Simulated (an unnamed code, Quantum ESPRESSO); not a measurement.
# N on fcc sites of Co(0001): the work function of the upper face at a withheld member of a series

How the rows were computed: Quantum ESPRESSO 7.5, PBE, GBRV ultrasoft. Slabs of 3 layers, covered on the upper face; adsorbates and the top layer relax in a periodic cell, the rest is held (the clean slab relaxes both outer layers); a run under open boundaries (ESM, bc1) gives both vacuum levels. Cells of one to 6 surface sites carry the coverages, on meshes of like density; cold smearing of 0.02 Ry. The slabs take the lattice constants of the bulk relaxed by the same program. The series steps the coverage.

```tsv
coverage	work function of the upper face (eV)
0 ML	4.956
0.1667 ML	5.341
0.25 ML	5.602
0.3333 ML	5.768
0.5 ML	6.161
0.6667 ML	6.358
1 ML	6.921
```

To predict: What is the work function of the upper face at 0.75 ML?

By hand: The rows at 0.6667 ML and 1 ML give a slope of (6.921 − (6.358))/(1 − (0.6667)) = 1.689, so a straight line gives 6.499 eV. A parabola through these and the row at 0.5 ML gives 6.478 eV.

What the calculation gave: 6.528 eV. The line misses by −0.029 and the parabola by −0.050 eV. The line does better here.

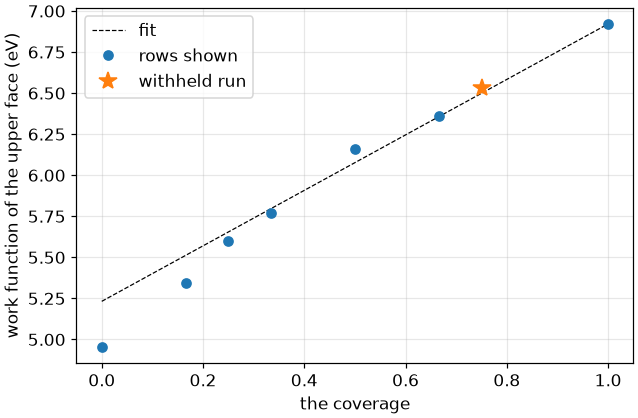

The rows shown, the fit and the withheld run.

Caveats: Thin slabs, one site and one ordered pattern a coverage; no reconstruction or subsurface sites; meshes differ a little between cells.

Measured cost of this study's runs, whether or not they are used above (Quantum ESPRESSO's pw.x, PBE, spin-polarised, 3 to 19 atoms, k-mesh 4×5×1 to 10×10×1, cutoff 40 Ry), all on 8 MPI ranks of Arm Neoverse N1, shared host:

| run | runs | wall time |
| --- | --- | --- |
| relaxation of atoms | 8 | 74 s to 3.3 h each |
| SCF | 8 | 31 s to 63 min each |

[Logs are printed without paths, hosts, clocks, repeated set-up lines and the standing remarks that a program may print on its own settings, such as how far it seeks lower states.]
